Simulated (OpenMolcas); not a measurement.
C2H4BCl: single-point calculation

C2H4BCl, computed with RASSCF/ANO-RCC-VDZP, DKH2 (OpenMolcas 26.06).

The geometry comes from this level: PBE0-D4/def2-TZVP.

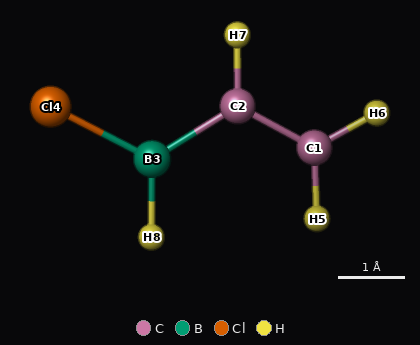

Figure 1. The input geometry (ball-and-stick view, seen on its broad side; atoms are numbered from 1 in the order of the input). Bond lengths as drawn: B–C 1.53 Å, B–Cl 1.75 Å, B–H 1.19 Å, C–C 1.34 Å and C–H 1.09 Å.

Input
```
* C2H4BCl RASSCF
&gateway
coord
8
bohr
C      0.67538812     2.30527690    -0.49132879
C      0.66858510     0.10903720     0.75796915
B     -0.99890923    -2.06811627    -0.16327234
Cl    -1.04898697    -4.96544437     1.42976679
H     -0.49076187     2.57078342    -2.15957902
H      1.82377468     3.90606390     0.08484870
H      1.85949051    -0.09202966     2.42130608
H     -2.31491450    -1.87366345    -1.98496832
basis=ANO-RCC-VDZP
group=NoSym
ricd
&seward
&rasscf
fileorb=$CurrDir/step2.RasOrb
spin=1
nactel=4 2 2
inactive=17
ras1=1
ras2=2
ras3=1
orblisting=Nothing
```

Machine: 1 thread of Intel Xeon @ 2.50GHz (Skylake/Cascade Lake), 160 GiB of memory available, shared host.

Command:
```bash
export MOLCAS_MEM=1860
pymolcas step4.input > step4.log
```

What the program printed
```
--- Start Module: gateway ---

                                              &GATEWAY

                       available to each process: 1.9 GB of memory, 1 thread

++    Symmetry information:
      ---------------------

                    Character Table for C1

                             E
                    a        1  x, y, xy, Rz, z, xz, Ry, yz, Rx, I
--

++    Basis set information:
      ----------------------

      Basis set label: C.ANO-RCC...3S2P1D.

      Electronic valence basis set:
      ------------------
      Associated Effective Charge   6.000000 au
      Associated Actual Charge      6.000000 au
      Nuclear Model: Point charge

      Shell  nPrim  nBasis  Cartesian Spherical Contaminant
         s      14       3        X
         p       9       2        X
         d       4       1                 X

      Basis set label: B.ANO-RCC...3S2P1D.

      Electronic valence basis set:
      ------------------
      Associated Effective Charge   5.000000 au
      Associated Actual Charge      5.000000 au
      Nuclear Model: Point charge

      Shell  nPrim  nBasis  Cartesian Spherical Contaminant
         s      14       3        X
         p       9       2        X
         d       5       1                 X

      Basis set label: CL.ANO-RCC...4S3P1D.

      Electronic valence basis set:
      ------------------
      Associated Effective Charge  17.000000 au
      Associated Actual Charge     17.000000 au
      Nuclear Model: Point charge

      Shell  nPrim  nBasis  Cartesian Spherical Contaminant
         s      17       4        X
         p      12       3        X
         d       5       1                 X

      Basis set label: H.ANO-RCC...2S1P.

      Electronic valence basis set:
      ------------------
      Associated Effective Charge   1.000000 au
      Associated Actual Charge      1.000000 au
      Nuclear Model: Point charge

      Shell  nPrim  nBasis  Cartesian Spherical Contaminant
         s       8       2        X
         p       4       1        X
--

++    Molecular structure info:
      -------------------------

                    ************************************************
                    **** Cartesian Coordinates / bohr, angstrom ****
                    ************************************************

     Center  Label                x              y              z                     x              y              z
        1      C1               0.675388       2.305277      -0.491329              0.357400       1.219900      -0.260000
        2      C2               0.668585       0.109037       0.757969              0.353800       0.057700       0.401100
        3      B3              -0.998909      -2.068116      -0.163272             -0.528600      -1.094400      -0.086400
        4      CL4             -1.048987      -4.965444       1.429767             -0.555100      -2.627600       0.756600
        5      H5              -0.490762       2.570783      -2.159579             -0.259700       1.360400      -1.142800
        6      H6               1.823775       3.906064       0.084849              0.965100       2.067000       0.044900
        7      H7               1.859491      -0.092030       2.421306              0.984000      -0.048700       1.281300
        8      H8              -2.314914      -1.873663      -1.984968             -1.225000      -0.991500      -1.050400

                    ***************************************
                    *    InterNuclear Distances / bohr    *
                    ***************************************

               1 C1            2 C2            3 B3            4 CL4           5 H5            6 H6
    1 C1       0.000000
    2 C2       2.526709        0.000000
    3 B3       4.694407        2.892961        0.000000
    4 CL4      7.715404        5.399234        3.306780        0.000000
    5 H5       2.052671        3.989532        5.075711        8.365988        0.000000
    6 H6       2.052630        4.025539        6.612105        9.421530        3.489629        0.000000
    7 H7       3.953811        2.055571        4.330752        5.761299        5.796444        4.630881
    8 H8       5.351300        4.511771        2.255717        4.777248        4.807404        7.403927

               7 H7            8 H8
    7 H7       0.000000
    8 H8       6.325751        0.000000

                    *******************************************
                    *    InterNuclear Distances / angstrom    *
                    *******************************************

               1 C1            2 C2            3 B3            4 CL4           5 H5            6 H6
    1 C1       0.000000
    2 C2       1.337077        0.000000
    3 B3       2.484173        1.530889        0.000000
    4 CL4      4.082816        2.857152        1.749872        0.000000
    5 H5       1.086227        2.111170        2.685951        4.427090        0.000000
    6 H6       1.086205        2.130224        3.498975        4.985659        1.846632        0.000000
    7 H7       2.092267        1.087761        2.291735        3.048748        3.067346        2.450557
    8 H8       2.831786        2.387526        1.193674        2.528011        2.543968        3.917990

               7 H7            8 H8
    7 H7       0.000000
    8 H8       3.347443        0.000000

                    **************************************
                    *    Valence Bond Angles / degree    *
                    **************************************
                          Atom centers                 Phi
                      2 C2       1 C1       5 H5       120.85
                      2 C2       1 C1       6 H6       122.72
                      5 H5       1 C1       6 H6       116.43
                      1 C1       2 C2       3 B3       119.88
                      1 C1       2 C2       7 H7       118.92
                      3 B3       2 C2       7 H7       121.20
                      2 C2       3 B3       8 H8       121.91

           ***************************************************************
           *              Valence Dihedral Angles / degree               *
           ***************************************************************
                    Atom centers                       Phi1     Phi2     Theta
           5 H5       1 C1       2 C2       7 H7        120.85   118.92   180.00
           6 H6       1 C1       2 C2       7 H7        122.72   118.92    -0.01
           3 B3       2 C2       1 C1       5 H5        119.88   120.85     0.01
           3 B3       2 C2       1 C1       6 H6        119.88   122.72  -180.00
           1 C1       2 C2       3 B3       8 H8        119.88   121.91    -0.02
           7 H7       2 C2       3 B3       8 H8        121.20   121.91   179.99
--

            Nuclear Potential Energy            121.18727388 au

--- Stop Module: gateway /rc=_RC_ALL_IS_WELL_ ---
--- Module gateway spent 1 second ---

--- Start Module: seward ---

                                              &SEWARD

                       available to each process: 1.9 GB of memory, 1 thread

               SEWARD will generate:
                  Multipole Moment integrals up to order  2
                  Kinetic Energy integrals
                  Nuclear Attraction integrals (point charge)
                  One-Electron Hamiltonian integrals
                  Velocity integrals
                  Relativistic Douglas-Kroll-Hess integrals:
                    - Parametrization         : EXP
                    - DKH order of Hamiltonian: 2
                    - DKH order of Properties : 0
                         - multipole moment operators
                         - electric potential operators
                         - contact operators
                  Orbital angular momentum around ( -0.4144  -2.2009   0.6722 )
                  Velocity quadrupole around ( -0.4144  -2.2009   0.6722 )
                  Atomic mean-field integrals
                  RI decomposed two-electron repulsion integrals stored Cholesky style
                   - acCD auxiliary basis
                   - CD Threshold:   1.00E-04

                   Integrals are discarded if absolute value <: 1.00E-14
                   Integral cutoff threshold is set to       <: 1.00E-16

            Nuclear Potential Energy            121.18727388 au

      Basis set specifications :
      Symmetry species         a
      Basis functions           80

--- Stop Module: seward /rc=_RC_ALL_IS_WELL_ ---
--- Module seward spent 2 seconds ---

--- Start Module: rasscf ---

                                              &RASSCF

                       available to each process: 1.9 GB of memory, 1 thread

      Header of the ONEINT file:
      --------------------------

      OrdInt status: non-squared

      Cartesian coordinates in angstrom:
      -----------------------------------------------------
      No.  Label        X            Y            Z
      -----------------------------------------------------
       1   C1         0.35740000   1.21990000  -0.26000000
       2   C2         0.35380000   0.05770000   0.40110000
       3   B3        -0.52860000  -1.09440000  -0.08640000
       4   CL4       -0.55510000  -2.62760000   0.75660000
       5   H5        -0.25970000   1.36040000  -1.14280000
       6   H6         0.96510000   2.06700000   0.04490000
       7   H7         0.98400000  -0.04870000   1.28130000
       8   H8        -1.22500000  -0.99150000  -1.05040000
      -----------------------------------------------------
      Nuclear repulsion energy =  121.18727388

++    Wave function specifications:
      -----------------------------

      Number of closed shell electrons          34
      Number of electrons in active shells       4
      Max number of holes in RAS1 space          2
      Max nr of electrons in RAS3 space          2
      Number of inactive orbitals               17
      Number of active orbitals                  4
      Number of secondary orbitals              59
      Spin quantum number                      0.0
      State symmetry                             1
--

++    Orbital specifications:
      -----------------------

      Symmetry species                           1
                                                 a
      Frozen orbitals                            0
      Inactive orbitals                         17
      Active orbitals                            4
      RAS1 orbitals                              1
      RAS2 orbitals                              2
      RAS3 orbitals                              1
      Secondary orbitals                        59
      Deleted orbitals                           0
      Number of basis functions                 80
--

++    CI expansion specifications:
      ----------------------------

      Number of CSFs                            20
      Number of spin combinations               21
      Number of determinants                    36
      Number of root(s) required                 1
      Root chosen for geometry opt.              1
      CI root used                               1

      highest root included in the CI            1
      max. size of the explicit Hamiltonian     20
--

++    Optimization specifications:
      ----------------------------

      RASSCF algorithm: LK RI/DF
      Maximum number of macro iterations       200
      Maximum number of SX iterations          100
      Threshold for RASSCF energy            1.000E-08
      Threshold for max MO rotation          1.000E-01
      Threshold for max BLB element          1.000E-04
      Level shift parameter                  5.000E-01
      Make Quasi-Newton update
--

      The MO-coefficients are taken from the file:
      step2.RasOrb
      Title: RASSCF average (pseudo-natural) orbitals

      Total molecular charge    0.00

      ************************************************************************************************************************
      *                                            Wave function control section                                             *
      ************************************************************************************************************************

                                         RASSCF iterations: Energy and convergence statistics
                                         ----------------------------------------------------

          iter iter root      energy       change     param      element    value   shift minimum  type update hh:mm:ss
 Nr of preliminary CI iterations:   1
        1   1    4    1  -563.80561501    0.00E+00  -1.44E-05   18  25 1  2.17E-06   0.07   0.00    SX    NO    0:00:00
        2   1    3    1  -563.80561501    9.78E-12  -1.15E-05   11  19 1  1.54E-06   0.07   0.00    SX    NO    0:00:00
        3   1    3    1  -563.80561501   -3.32E-10  -9.24E-06   10  20 1 -1.26E-06   0.07   0.00    SX    NO    0:00:00
        4   1    3    1  -563.80561501   -6.20E-11  -7.41E-06   10  20 1 -1.01E-06   0.07   0.00    SX    NO    0:00:00
      Convergence after  4 iterations
        5   1    3    1  -563.80561501   -3.81E-11  -7.41E-06   10  20 1 -8.16E-07   0.07   0.00    SX    NO    0:00:00

      ************************************************************************************************************************
                                                      Wave function printout:
                       occupation of active orbitals, and spin coupling of open shells (u,d: Spin up or down)
      ************************************************************************************************************************

      Note: transformation to natural orbitals
      has been made, which may change the order of the CSFs.

      printout of CI-coefficients larger than  0.05 for root  1
      energy=    -563.805615
      conf/sym  1111     Coeff  Weight
             1  2200  -0.97431 0.94928
             6  2020   0.20644 0.04262
            14  0202   0.08725 0.00761

      Natural orbitals and occupation numbers for root  1
      sym 1:   1.983936   1.913925   0.086075   0.016064

      ************************************************************************************************************************
      *                                                    Final results                                                     *
      ************************************************************************************************************************

++    Final optimization conditions:
      ------------------------------

      Average CI energy                            -563.80561501
      RASSCF energy for state  1                   -563.80561501
      Super-CI energy                                -0.00000000
      RASSCF energy change                           -0.00000000
      Max change in MO coefficients               5.376E-06
      Max non-diagonal density matrix element    -7.414E-06
      Maximum BLB matrix element                 -8.157E-07
      (orbital pair  10,  20 in symmetry   1)
      Norm of electronic gradient            2.109E-06
--

      Final state energy(ies):
      ------------------------

::    RASSCF root number  1 Total energy:   -563.80561501
      Von Neumann Entropy (Root   1) =  0.32349

      Mulliken population analysis for root number:  1
      -----------------------------------------------

++    Molecular charges:
      ------------------

      Mulliken charges per centre
      ---------------------------

                C1      C2      B3      CL4     H5      H6      H7      H8
      Total    5.7978  5.8801  4.7991 17.2125  1.0700  1.0734  1.0751  1.0920

      N-E      0.2022  0.1199  0.2009 -0.2125 -0.0700 -0.0734 -0.0751 -0.0920

      Total electronic charge=   38.000000

      Total            charge=   -0.000000
--

      Expectation values of various properties for root number:  1
      -----------------------------------------------------------

++    Molecular properties:
      ---------------------

      Charge (e):
                      =   -0.0000
      Dipole Moment (debye):
      Origin of the operator (angstrom)=   -0.2193   -1.1647    0.3557
                   X=  4.7636E-01               Y=  1.8882E+00               Z= -4.6176E-01           Total=  2.0013E+00
      Quadrupole Moment (debye*angstrom):
      Origin of the operator (angstrom)=   -0.2193   -1.1647    0.3557
                  XX= -3.2034E+01              XY=  5.4181E-01              XZ=  4.8277E-01              YY= -3.0147E+01
                  YZ= -7.2603E-01              ZZ= -3.1600E+01
      In traceless form (debye*angstrom)
                  XX= -1.1604E+00              XY=  8.1272E-01              XZ=  7.2416E-01              YY=  1.6700E+00
                  YZ= -1.0890E+00              ZZ= -5.0964E-01
--

      LoProp population analysis for root number:  1
      -----------------------------------------------

++    LoProp analysis:
      ----------------

++    Static properties:
      ------------------

      LoProp Charges per center

                   C1       C2       B3       CL4      H5       H6       H7       H8
      Nuclear      6.0000   6.0000   5.0000  17.0000   1.0000   1.0000   1.0000   1.0000
      Electronic  -6.1409  -6.2001  -4.8454 -17.1164  -0.8954  -0.8938  -0.8960  -1.0120

      Total       -0.1409  -0.2001   0.1546  -0.1164   0.1046   0.1062   0.1040  -0.0120
--

      Natural Bond Order analysis for root number:  1

++    Natural Bond Order analysis
      ---------------------------
      Based on LoProp computed density
      -------------------------------------------------------------------------------------
      Atom A       Atom B       Bond Order
        C2           B3             0.778
      -------------------------------------------------------------------------------------
      NBO located      1.557 electrons involved in    1 bonds.
      NBO located      0.998 non-bonded electrons on atom C1
      NBO located      0.985 non-bonded electrons on atom C2
      NBO located      0.990 non-bonded electrons on atom B3
      NBO located      0.964 non-bonded electrons on atom CL4
      NBO located      0.999 non-bonded electrons on atom CL4
      NBO located      1.000 non-bonded electrons on atom CL4
      NBO located      1.000 non-bonded electrons on atom CL4
      NBO located      1.000 non-bonded electrons on atom CL4
      NBO located      1.000 non-bonded electrons on atom CL4
      The remaining   11.282 electrons are to be considered as diffuse
--

--

      Average orbitals are written to the RASORB file
      Natural orbitals for root   1 are written to the RASORB.1 file
      Spin density orbitals for root   1 are written to the SPDORB.1 file

--- Stop Module: rasscf /rc=_RC_ALL_IS_WELL_ ---
--- Module rasscf spent 2 seconds ---

.##################.
.# Happy landing! #.
.##################.

    Timing: Wall=6.50 User=5.81 System=0.45
```

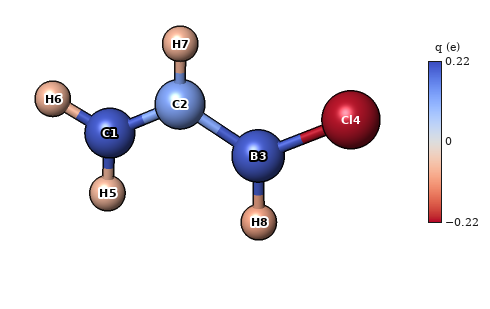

Figure 2. Mulliken charges, as the colour of each atom (ball-and-stick view, seen at an oblique angle; atoms are numbered from 1 in the order of the input). By element: C +0.12 to +0.20, B +0.20, Cl −0.21 and H −0.09 to −0.07 e.

Results in brief

| quantity | value |
| --- | --- |
| outcome | converged |
| total energy | −563.805615 hartree |
| CASSCF energy | −563.805615 hartree |
| basis functions | 80 |
| dipole moment | 2.00 debye |
| wall time | 6.9 s |
| peak memory | 0.085 GiB |
